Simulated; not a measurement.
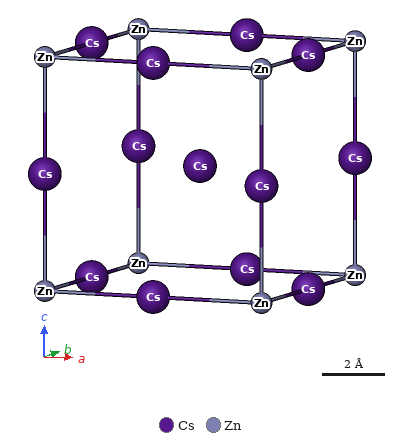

Fig. 1: The input geometry (ball-and-stick view of the cell of the calculation, seen slightly off an axis).

## Run report: Cs₄Zn, geometry relaxation

System: Cs₄Zn (Pm-3m, 5 atoms in the cell).
Method: DFT PBE, scalar-relativistic, plane waves, PAW, no spin polarisation.

The structure was made by a generator, so it may or may not be a known phase.

Output:
```
band count auto-derived: 31 (N_el = 48.0; filled up to band 24; 29 by the electrons, moments and atoms)
Engine: dft, x86_64-unknown-linux-gnu
Pseudopotentials: kind: paw
Pseudopotential: Cs, paw, valence charge 9, recommended cutoff 420 eV (normal), Cs.paw
Pseudopotential: Zn, paw, valence charge 12, recommended cutoff 420 eV (normal), Zn.paw
Functional definition: PBE
  parameter kappa = 0.804
  parameter beta = 0.06672455060314922
  exchange = pbe_x(kappa = kappa, mu = beta*pi^2/3)
  correlation = pbe_c(beta = beta)
Crystal: 5 atoms, lattice volume = 456.359 Å³
Basis set: ecut = 420 eV, 8925 PW (Γ), exchange–correlation on 108×108×108 points (8 copies of the dense FFT grid, shifted against one another)
Bands: 31, of which v1, the nominal top of the filled ones, is band 24 counted from 1 (23 counted from 0)
Symmetry: 48 space group operations
Space group: Pm-3m (ITA 221), of the structure as read, at distance tolerance 7.7e-5 Å
k-points: 20 of 216
Non-local potential: Cs, projectors of the file, l = 0: 3, l = 1: 2, l = 2: 2, l = 3: 2
Non-local potential: Zn, projectors of the file, l = 0: 2, l = 1: 2, l = 2: 3, l = 3: 1
PAW form: soft (Blöchl's): semilocal exchange-correlation on the pseudo side does not see the compensation charge
PAW one-centre angular grid: Cs, 194 points (default); XC on 64 Gauss nodes
PAW one-centre angular grid: Zn, 590 points (default); XC on 64 Gauss nodes
Initial density: superposition of atomic densities (neutral atoms: chi_scale 0, normalization atom), corrected by the library's trained network
Initial wavefunctions: pseudopotential atomic-orbital guess
Functional: x = pbe(κ = 0.804, μ = 0.2195149727645171), c = pbe(β = 0.06672455060314922)
SCF iter   1: F=—  HF=-26001.906725 eV  |F-HF|=—  |Δ(HF+E_count)|=         —  Δρ=2.39e-3  dr2=2.68e-1  ethr=1.77e-3  ⟨swp⟩=10.0  Hψ=3089  notcnv=0
preconditioner: auto → Kerker (q_TF=auto, 1.874 Å⁻¹)  [metal: Δε(μ)=0.020 eV  Ē_g=9.363 eV  σ=0.150 eV  W_gap=0.03  n_scr=56 (ndim 8)  ℏωp=11.0 eV  f_vac=0.000  D(μ)=4.85/eV (n_scr^D=18)]
SCF iter   2: F=—  HF=-26001.876792 eV  |F-HF|=—  |Δ(HF+E_count)|=   2.99e-2  Δρ=1.55e-3  dr2=1.10e-1  ethr=5.59e-4  ⟨swp⟩=1.0  Hψ=780  notcnv=0
SCF iter   3: F=—  HF=-26001.861215 eV  |F-HF|=—  |Δ(HF+E_count)|=   1.56e-2  Δρ=1.59e-3  dr2=8.22e-3  ethr=2.29e-4  ⟨swp⟩=2.0  Hψ=804  notcnv=0
SCF iter   4: F=—  HF=-26001.857034 eV  |F-HF|=—  |Δ(HF+E_count)|=   4.18e-3  Δρ=2.53e-4  dr2=1.31e-3  ethr=1.71e-5  ⟨swp⟩=2.0  Hψ=844  notcnv=0
SCF iter   5: F=—  HF=-26001.856665 eV  |F-HF|=—  |Δ(HF+E_count)|=   3.69e-4  Δρ=1.12e-4  dr2=1.94e-4  ethr=2.74e-6  ⟨swp⟩=2.0  Hψ=926  notcnv=0
SCF iter   6: F=—  HF=-26001.856594 eV  |F-HF|=—  |Δ(HF+E_count)|=   7.06e-5  Δρ=4.45e-5  dr2=2.82e-5  ethr=4.05e-7  ⟨swp⟩=2.4  Hψ=1081  notcnv=0
SCF iter   7: F=—  HF=-26001.856718 eV  |F-HF|=—  |Δ(HF+E_count)|=   1.23e-4  Δρ=1.50e-5  dr2=2.82e-6  ethr=5.88e-8  ⟨swp⟩=2.5  Hψ=1153  notcnv=0
SCF iter   8: F=—  HF=-26001.856718 eV  |F-HF|=—  |Δ(HF+E_count)|=   5.86e-7  Δρ=8.27e-6  dr2=4.83e-7  ethr=5.87e-9  ⟨swp⟩=2.0  Hψ=896  notcnv=0
SCF iter   9: F=-26001.856719 eV  HF=-26001.856719 eV  |F-HF|=1.51e-8  |Δ(HF+E_count)|=   2.31e-7  Δρ=2.17e-6  dr2=2.99e-8  ethr=2.08e-10  ⟨swp⟩=8.4  Hψ=2866  notcnv=0
SCF 1 converged in 9 iterations: F = -26001.856719 eV  dr2 = 2.99e-8
  greatest PAW one-centre occupation: 0.984 electrons in one spin orbital (limit 2), on the Zn atom at site 4 (counted from 0), in its partial waves of l = 2
relax step   1: F+E_penalty+E_count = -26001.85671853 eV  Δ(F+E_penalty+E_count) = +0.000e0 eV  max|allowed force component| = 6.640e-30 eV/Å  Δτ_max = 0.0000 Å  P = +0.029 GPa  Ω = 456.359 Å³  (9 SCF iters, dr2 threshold 1.00e-7 eV, accepted)
Crystal: 5 atoms, lattice volume = 456.826 Å³
Initial density: handed on by an earlier stage of this run
Initial wavefunctions: those handed on with the density
iter 1 solved again at ethr=6.63e-9 eV; its pass at ethr=3.10e-3 eV (dr2=3.18e-6 eV) is discarded
SCF iter   1: F=—  HF=-26001.856777 eV  |F-HF|=—  |Δ(HF+E_count)|=         —  Δρ=2.28e-5  dr2=3.28e-6  ethr=6.63e-9  ⟨swp⟩=3.0  Hψ=3748  notcnv=0
preconditioner: auto → Kerker (q_TF=auto, 1.874 Å⁻¹)  [metal: Δε(μ)=0.053 eV  Ē_g=9.259 eV  σ=0.150 eV  W_gap=0.09  n_scr=56 (ndim 8)  ℏωp=11.0 eV  f_vac=0.000  D(μ)=4.97/eV (n_scr^D=18)]
SCF iter   2: F=—  HF=-26001.856793 eV  |F-HF|=—  |Δ(HF+E_count)|=   1.66e-5  Δρ=7.02e-6  dr2=3.00e-7  ethr=6.63e-9  ⟨swp⟩=2.0  Hψ=765  notcnv=0
SCF iter   3: F=—  HF=-26001.856793 eV  |F-HF|=—  |Δ(HF+E_count)|=   1.62e-7  Δρ=4.87e-6  dr2=2.37e-7  ethr=6.25e-10  ⟨swp⟩=2.0  Hψ=735  notcnv=0
SCF iter   4: F=—  HF=-26001.856793 eV  |F-HF|=—  |Δ(HF+E_count)|=   5.01e-8  Δρ=1.87e-6  dr2=4.32e-8  ethr=4.94e-10  ⟨swp⟩=2.0  Hψ=822  notcnv=0
SCF iter   5: F=—  HF=-26001.856793 eV  |F-HF|=—  |Δ(HF+E_count)|=   6.68e-9  Δρ=5.49e-7  dr2=7.12e-9  ethr=9.00e-11  ⟨swp⟩=2.0  Hψ=787  notcnv=0
SCF iter   6: F=-26001.856793 eV  HF=-26001.856793 eV  |F-HF|=3.75e-10  |Δ(HF+E_count)|=  2.15e-10  Δρ=1.62e-7  dr2=7.33e-10  ethr=4.46e-12  ⟨swp⟩=5.0  Hψ=2232  notcnv=0
SCF 2 converged in 6 iterations: F = -26001.856793 eV  dr2 = 7.33e-10
relax step   2: F+E_penalty+E_count = -26001.85679320 eV  Δ(F+E_penalty+E_count) = -7.467e-5 eV  max|allowed force component| = 3.877e-29 eV/Å  Δτ_max = 0.0000 Å  P = +0.026 GPa  Ω = 456.826 Å³  energy of the carried Pulay correction = -6.644e-6 eV  (6 SCF iters, dr2 threshold 2.14e-9 eV, accepted)
Crystal: 5 atoms, lattice volume = 461.216 Å³
Basis set: ecut = 420 eV, 9045 PW (Γ), exchange–correlation on 108×108×108 points (8 copies of the dense FFT grid, shifted against one another)
iter 1 solved again at ethr=6.11e-7 eV; its pass at ethr=3.10e-3 eV (dr2=2.93e-4 eV) is discarded
SCF iter   1: F=—  HF=-26001.857048 eV  |F-HF|=—  |Δ(HF+E_count)|=         —  Δρ=1.99e-4  dr2=2.74e-4  ethr=6.11e-7  ⟨swp⟩=3.0  Hψ=3743  notcnv=0
preconditioner: auto → Kerker (q_TF=auto, 1.871 Å⁻¹)  [metal: Δε(μ)=0.054 eV  Ē_g=9.268 eV  σ=0.150 eV  W_gap=0.09  n_scr=56 (ndim 8)  ℏωp=10.9 eV  f_vac=0.000  D(μ)=4.99/eV (n_scr^D=18)]
SCF iter   2: F=—  HF=-26001.856987 eV  |F-HF|=—  |Δ(HF+E_count)|=   6.02e-5  Δρ=7.04e-5  dr2=2.60e-5  ethr=5.70e-7  ⟨swp⟩=2.0  Hψ=763  notcnv=0
SCF iter   3: F=—  HF=-26001.856992 eV  |F-HF|=—  |Δ(HF+E_count)|=   4.19e-6  Δρ=4.08e-5  dr2=1.88e-5  ethr=5.41e-8  ⟨swp⟩=2.0  Hψ=735  notcnv=0
SCF iter   4: F=—  HF=-26001.856986 eV  |F-HF|=—  |Δ(HF+E_count)|=   5.36e-6  Δρ=1.48e-5  dr2=2.24e-6  ethr=3.92e-8  ⟨swp⟩=2.0  Hψ=823  notcnv=0
SCF iter   5: F=—  HF=-26001.857093 eV  |F-HF|=—  |Δ(HF+E_count)|=   1.07e-4  Δρ=4.03e-6  dr2=4.82e-7  ethr=4.68e-9  ⟨swp⟩=2.0  Hψ=787  notcnv=0
SCF iter   6: F=—  HF=-26001.857093 eV  |F-HF|=—  |Δ(HF+E_count)|=   8.52e-8  Δρ=1.30e-6  dr2=7.31e-8  ethr=1.01e-9  ⟨swp⟩=2.0  Hψ=771  notcnv=0
SCF iter   7: F=—  HF=-26001.857093 eV  |F-HF|=—  |Δ(HF+E_count)|=   1.68e-8  Δρ=5.54e-7  dr2=5.44e-9  ethr=1.52e-10  ⟨swp⟩=2.0  Hψ=902  notcnv=0
SCF iter   8: F=-26001.857093 eV  HF=-26001.857093 eV  |F-HF|=2.73e-10  |Δ(HF+E_count)|=  1.09e-10  Δρ=2.03e-7  dr2=8.25e-10  ethr=3.64e-12  ⟨swp⟩=5.0  Hψ=2252  notcnv=0
SCF 3 converged in 8 iterations: F = -26001.857093 eV  dr2 = 8.25e-10
relax step   3: F+E_penalty+E_count = -26001.85709269 eV  Δ(F+E_penalty+E_count) = -2.995e-4 eV  max|allowed force component| = 4.148e-30 eV/Å  Δτ_max = 0.0000 Å  P = +0.000 GPa  Ω = 461.216 Å³  energy of the carried Pulay correction = -6.867e-5 eV  (8 SCF iters, dr2 threshold 1.75e-9 eV, accepted)
Initial wavefunctions: pseudopotential atomic-orbital guess (no wavefunctions were taken with the density)
iter 1 solved again at ethr=1.18e-5 eV; its pass at ethr=3.10e-3 eV (dr2=5.66e-3 eV) is discarded
SCF iter   1: F=—  HF=-26001.856279 eV  |F-HF|=—  |Δ(HF+E_count)|=         —  Δρ=5.62e-5  dr2=3.15e-7  ethr=1.18e-5  ⟨swp⟩=3.4  Hψ=4631  notcnv=0
eigensolver tolerance schedule: the retry pair's looser diagonalisation over-reported the residual by 17952.15 of it (diagonalisation noise at an unbounded share of the residual, at the tolerance the schedule requests for it); recorded, not acted on — ethr = c·dr2/N_el stays at c = 1.0e-1
preconditioner: auto → Kerker (q_TF=auto, 1.871 Å⁻¹)  [metal: Δε(μ)=0.054 eV  Ē_g=9.259 eV  σ=0.150 eV  W_gap=0.09  n_scr=56 (ndim 8)  ℏωp=10.9 eV  f_vac=0.000  D(μ)=4.99/eV (n_scr^D=18)]
SCF iter   2: F=—  HF=-26001.856968 eV  |F-HF|=—  |Δ(HF+E_count)|=   6.89e-4  Δρ=2.90e-5  dr2=2.11e-7  ethr=6.57e-10  ⟨swp⟩=4.3  Hψ=1958  notcnv=0
SCF iter   3: F=—  HF=-26001.857123 eV  |F-HF|=—  |Δ(HF+E_count)|=   1.54e-4  Δρ=1.22e-5  dr2=1.52e-8  ethr=4.39e-10  ⟨swp⟩=2.0  Hψ=794  notcnv=0
SCF iter   4: F=—  HF=-26001.857158 eV  |F-HF|=—  |Δ(HF+E_count)|=   3.53e-5  Δρ=3.03e-7  dr2=8.08e-10  ethr=3.17e-11  ⟨swp⟩=2.3  Hψ=1171  notcnv=0
SCF iter   5: F=—  HF=-26001.857158 eV  |F-HF|=—  |Δ(HF+E_count)|=   5.04e-9  Δρ=2.28e-7  dr2=4.48e-10  ethr=1.68e-12  ⟨swp⟩=2.5  Hψ=1031  notcnv=0
SCF iter   6: F=—  HF=-26001.857158 eV  |F-HF|=—  |Δ(HF+E_count)|=   1.63e-9  Δρ=9.30e-8  dr2=5.67e-11  ethr=1.00e-12  ⟨swp⟩=2.4  Hψ=870  notcnv=0
SCF iter   7: F=—  HF=-26001.857158 eV  |F-HF|=—  |Δ(HF+E_count)|=   1.53e-9  Δρ=3.84e-8  dr2=1.47e-11  ethr=1.00e-12  ⟨swp⟩=1.1  Hψ=623  notcnv=0
SCF iter   8: F=—  HF=-26001.857158 eV  |F-HF|=—  |Δ(HF+E_count)|=  9.46e-11  Δρ=1.62e-8  dr2=2.56e-12  ethr=1.00e-12  ⟨swp⟩=1.0  Hψ=620  notcnv=0
SCF iter   9: F=-26001.857158 eV  HF=-26001.857158 eV  |F-HF|=3.64e-12  |Δ(HF+E_count)|=  4.00e-11  Δρ=5.22e-9  dr2=3.43e-13  ethr=1.00e-12  ⟨swp⟩=6.0  Hψ=2451  notcnv=0
SCF 4 converged in 9 iterations: F = -26001.857158 eV  dr2 = 3.43e-13
relax step   4: F+E_penalty+E_count = -26001.85715812 eV  Δ(F+E_penalty+E_count) = -6.543e-5 eV  max|allowed force component| = 3.392e-30 eV/Å  Δτ_max = 0.0000 Å  P = +0.000 GPa  Ω = 461.216 Å³  stress off target by 1.67e-4 GPa  SCF on the basis re-selected at this cell (its energy is not comparable with the rows above)  (9 SCF iters)
```

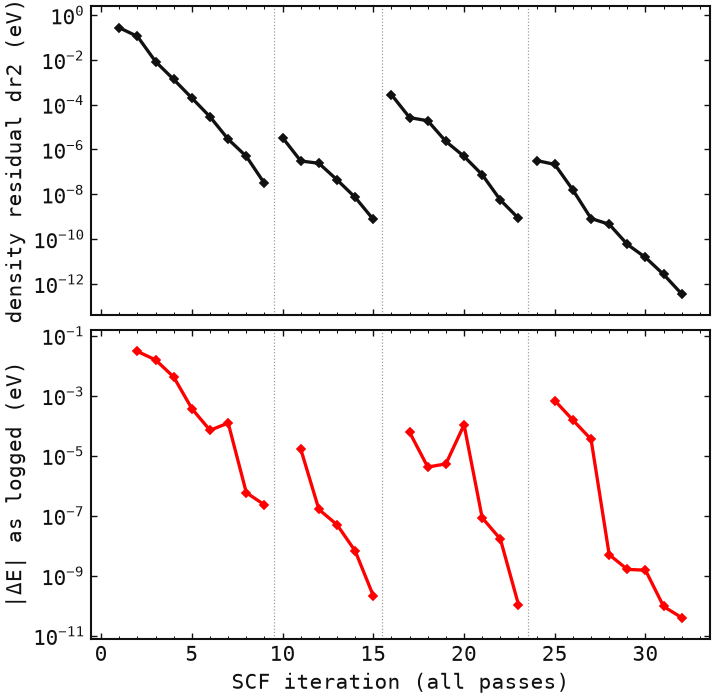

Fig. 2: Convergence of the self-consistent field: density residual dr2 and size of the energy change against the SCF iteration. The dotted lines part the SCF passes of the relaxation: geometry steps, rejected trials and re-solves on a re-selected basis. The passes take 9, 6, 8 and 9 iterations.

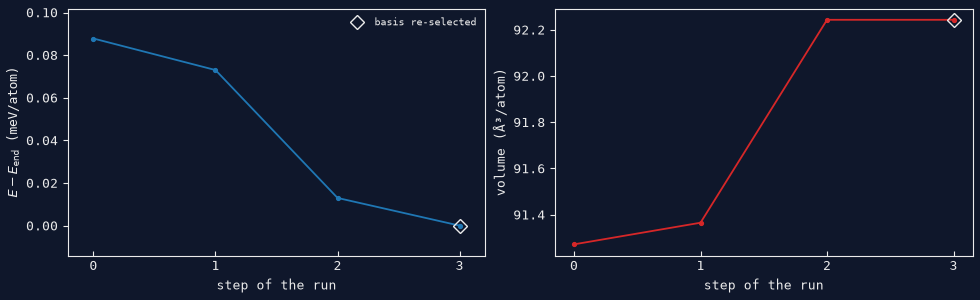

Fig. 3: Progress of the relaxation, step by step (the first geometry is step 0 here and step 1 in the log). The energy falls by 0.1 meV per atom in 2 geometry steps. All forces vanish by symmetry, so only the cell relaxes. The pressure goes from 0.03 to 0.00 GPa. No atom moves by more than 0.005 Å relative to the cell. The volume changes by +1.1 %, with a = b = c 7.699 → 7.726 Å (+0.4 %). Among the contacts that change: Cs1–Zn5 3.850 → 3.863 Å. The space group stays Pm-3m (No. 221). A last SCF at the same geometry on a re-selected plane-wave basis shifts the energy by next to nothing (0.0 meV per atom). (Atoms are counted from 1 in the order of the input.)

```
basis re-selected at this cell: Δ(F+E_penalty+E_count) = -6.543e-5 eV, ΔP = -0.000 GPa vs the last step (what re-selecting the basis moved, of the pressure what is left beyond the Pulay correction that the steps carried, after the strain that the cell walked since its last selection, with what the two solves' SCF thresholds leave and, on support functions, any second-order correction that the steps lacked; it is no measure of the basis error at this ecutwfc). This SCF's stress stands 1.67e-4 GPa from its target on what of the cell is left free (relax.cell.stress_tol is 1.00e-2 GPa) and its largest allowed force component is 3.39e-30 eV/Å (relax.f_tol is 1.00e-3 eV/Å): within both
SCF converged after 9 iterations
Free energy (F): -26001.857158 eV
Harris-Foulkes:  -26001.857158 eV  (|F-HF|=3.64e-12)
Internal energy: -26001.486383 eV  (E = F + TS)
E sigma→0 (E₀):  -26001.671771 eV
Entropy (-TS):   -0.370775 eV (-74.155 meV/atom)
Fermi energy:    2.510229 eV
--- Per-component energies (eV) ---
  E_band       = -400.835289
  E_kinetic    = 693.496026
  E_local      = -4243.445542  (includes V_loc(G=0)·N_el)
  E_nonlocal   = 732.361752
  E_hartree    = 1720.830277
  E_xc         = -828.036104
  E_vxc        = -548.891116  (∫ρ·V_xc dr)
  E_paw        = -22092.330813  (= ΣΔE_a)
  E_vpaw       = -476.016575  (= ΣTr[D̂ρ^β])
  E_aug_tail   = -0.000371  (compensation charges beyond the density's cutoff)
  E_ewald      = -1984.361607
  E_smearing   = -0.370775  (= −TS)
  E_closure    = 0.000000  (closes the sum)
  Σ components = -26001.857158   (vs F -26001.857158, Δ=0.00e0)
--- Forces (eV/Å), atoms counted from 1 ---
  atom   1  Cs    -0.00000000     0.00000000     0.00000000
  atom   2  Cs     0.00000000     0.00000000    -0.00000000
  atom   3  Cs     0.00000000     0.00000000     0.00000000
  atom   4  Cs    -0.00000000     0.00000000     0.00000000
  atom   5  Zn    -0.00000000    -0.00000000     0.00000000
  max |Σ_I F_I| component: 5.39e-30 eV/Å
--- Stress (GPa, compression-positive) ---
        0.000167      -0.000000      -0.000000
       -0.000000       0.000167      -0.000000
       -0.000000      -0.000000       0.000167
  P = ⅓ Tr σ = 0.0002 GPa (0.002 kbar)
--- Band table (eV; the first three rows and the last of 20) ---
  k-point 0: bands = ["-21.4232", "-21.0052", "-20.9989", "-20.9989", "-8.2333", "-8.2333", "-8.2333", "-7.8748", "-7.8748", "-7.8748", "-7.8342", "-7.8342", "-7.8342", "-7.7698", "-7.7698", "-7.7698", "-4.7994", "-4.7994", "-4.7883", "-4.7883", "-4.7883", "-1.3985", "1.4297", "2.9141", "2.9141", "3.4315", "3.4315", "3.4315", "3.6796", "3.6796", "3.6796"]
  k-point 1: bands = ["-21.4232", "-21.0049", "-20.9992", "-20.9989", "-8.2326", "-8.2326", "-8.2324", "-7.8721", "-7.8721", "-7.8715", "-7.8353", "-7.8353", "-7.8346", "-7.7786", "-7.7725", "-7.7725", "-4.7994", "-4.7963", "-4.7883", "-4.7880", "-4.7880", "-1.3520", "1.4883", "2.7411", "3.0006", "3.3611", "3.3611", "3.4899", "3.7378", "3.7442", "3.7442"]
  k-point 2: bands = ["-21.4232", "-21.0039", "-21.0002", "-20.9989", "-8.2312", "-8.2312", "-8.2306", "-7.8657", "-7.8657", "-7.8614", "-7.8379", "-7.8379", "-7.8353", "-7.7997", "-7.7782", "-7.7782", "-4.7994", "-4.7901", "-4.7883", "-4.7874", "-4.7874", "-1.2515", "1.6001", "2.4885", "3.2214", "3.2675", "3.2675", "3.4621", "3.8264", "3.8264", "3.9099"]
  k-point 19: bands = ["-21.4232", "-21.0009", "-21.0009", "-21.0009", "-8.2371", "-8.2371", "-8.2371", "-7.9166", "-7.8749", "-7.8749", "-7.8749", "-7.8028", "-7.8028", "-7.8028", "-7.7611", "-7.7611", "-4.7860", "-4.7860", "-4.7860", "-4.7798", "-4.7798", "-0.7941", "2.0994", "2.0994", "2.0994", "2.5896", "3.3978", "3.3978", "3.3978", "4.0790", "4.0790"]
--- Relaxed structure (3 steps of the walk, 3 accepted, 1 SCFs on fresh bases) ---
  F+E_penalty+E_count = -26001.85715812 eV   max|allowed force component| = 3.392e-30 eV/Å   (the final SCF, on the basis selected at the relaxed cell)
  cell:  # Å, volume = 461.2160 Å³
    - [7.726238670759133, 2.088430283444909e-33, -8.024708101613482e-36]
    - [2.088430283444909e-33, 7.726238670759133, 0.0]
    - [2.407412430484045e-35, 0.0, 7.726238670759133]
  atoms:
    - { symbol: Cs, position: [0.5, 4.478645063146449e-39, -1.7100278143154016e-38] }
    - { symbol: Cs, position: [-3.257196165941369e-38, 0.5, -1.7100278264494024e-38] }
    - { symbol: Cs, position: [-3.257196226610455e-38, 1.4657381858826523e-38, 0.5] }
    - { symbol: Cs, position: [0.5, 0.5, 0.5] }
    - { symbol: Zn, position: [-2.931476253034114e-37, -3.6643445584485074e-39, 3.257196085249337e-39] }
```

Trajectory as extended XYZ (Å, eV, eV/Å), 4 frames, from step=1 to step=4:
```
5
Lattice="7.6990 0.0000 0.0000 0.0000 7.6990 0.0000 0.0000 0.0000 7.6990" Properties=species:S:1:pos:R:3:forces:R:3 step=1 energy=-26001.85672 pressure_GPa=0.03
Cs    3.8495    0.0000    0.0000    0.0000   0.0000   0.0000
Cs    0.0000    3.8495    0.0000    0.0000   0.0000   0.0000
Cs    0.0000    0.0000    3.8495    0.0000   0.0000   0.0000
Cs    3.8495    3.8495    3.8495    0.0000   0.0000   0.0000
Zn    0.0000    0.0000    0.0000    0.0000   0.0000   0.0000
5
Lattice="7.7016 0.0000 0.0000 0.0000 7.7016 0.0000 0.0000 0.0000 7.7016" Properties=species:S:1:pos:R:3:forces:R:3 step=2 energy=-26001.85679 pressure_GPa=0.03
Cs    3.8508    0.0000    0.0000    0.0000   0.0000   0.0000
Cs    0.0000    3.8508    0.0000    0.0000   0.0000   0.0000
Cs    0.0000    0.0000    3.8508    0.0000   0.0000   0.0000
Cs    3.8508    3.8508    3.8508    0.0000   0.0000   0.0000
Zn    0.0000    0.0000    0.0000    0.0000   0.0000   0.0000
5
Lattice="7.7262 0.0000 0.0000 0.0000 7.7262 0.0000 0.0000 0.0000 7.7262" Properties=species:S:1:pos:R:3:forces:R:3 step=3 energy=-26001.85709 pressure_GPa=0.00
Cs    3.8631    0.0000    0.0000    0.0000   0.0000   0.0000
Cs    0.0000    3.8631    0.0000    0.0000   0.0000   0.0000
Cs    0.0000    0.0000    3.8631    0.0000   0.0000   0.0000
Cs    3.8631    3.8631    3.8631    0.0000   0.0000   0.0000
Zn    0.0000    0.0000    0.0000    0.0000   0.0000   0.0000
5
Lattice="7.7262 0.0000 0.0000 0.0000 7.7262 0.0000 0.0000 0.0000 7.7262" Properties=species:S:1:pos:R:3:forces:R:3 step=4 energy=-26001.85716 pressure_GPa=0.00
Cs    3.8631    0.0000    0.0000    0.0000   0.0000   0.0000
Cs    0.0000    3.8631    0.0000    0.0000   0.0000   0.0000
Cs    0.0000    0.0000    3.8631    0.0000   0.0000   0.0000
Cs    3.8631    3.8631    3.8631    0.0000   0.0000   0.0000
Zn    0.0000    0.0000    0.0000    0.0000   0.0000   0.0000
```

This output came from the following input.

Input:
```yaml
crystal:
  lattice:
    - [7.6990191, 0.0, 0.0]
    - [0.0, 7.6990191, 0.0]
    - [0.0, 0.0, 7.6990191]
  atoms:
    - { symbol: Cs, position: [0.5, 0.0, 0.0] }
    - { symbol: Cs, position: [0.0, 0.5, 0.0] }
    - { symbol: Cs, position: [0.0, 0.0, 0.5] }
    - { symbol: Cs, position: [0.5, 0.5, 0.5] }
    - { symbol: Zn, position: [0.0, 0.0, 0.0] }
basis:
  ecutwfc: 420
kpoints:
  mp_grid: { grid: [6, 6, 6] }
hamiltonian:
  xc: pbe
scf:
  occupations: { method: fermi_dirac, width: 0.15 }
output:
  forces: true
  stress: true
  eigenvalues: true
relax:
  adjacent_minimum: "off"
  f_tol: 0.001
  max_steps: 60
  cell: { stress_tol: 0.01 }
```

Launch command:
```bash
dft run input.yaml --threads 1 --pin off --max-ram 3072MiB --backend cpu --events-out ev --progress --plain --runs-dir out
```

Results in brief:

| quantity | value |
| --- | --- |
| outcome | converged |
| space group (tolerance 0.01 Å) | Pm-3m (221) |
| electrons treated | 48 |
| free energy | −26001.8572 eV |
| Fermi energy | 2.510 eV |
| gap on the k-point mesh | none (metallic) |
| pressure | 0.00 GPa |
| final volume | 461.22 Å³ |
| largest force (length of the vector) at the end | under 0.001 eV/Å |
| final cell | a = 7.726 Å, b = 7.726 Å, c = 7.726 Å, α = 90.00°, β = 90.00°, γ = 90.00° |
| hardware | 1 thread of AMD EPYC (Zen 5), 128 GiB of memory available, shared host |
| wall time | 35 s |
| peak memory | 0.76 GiB |
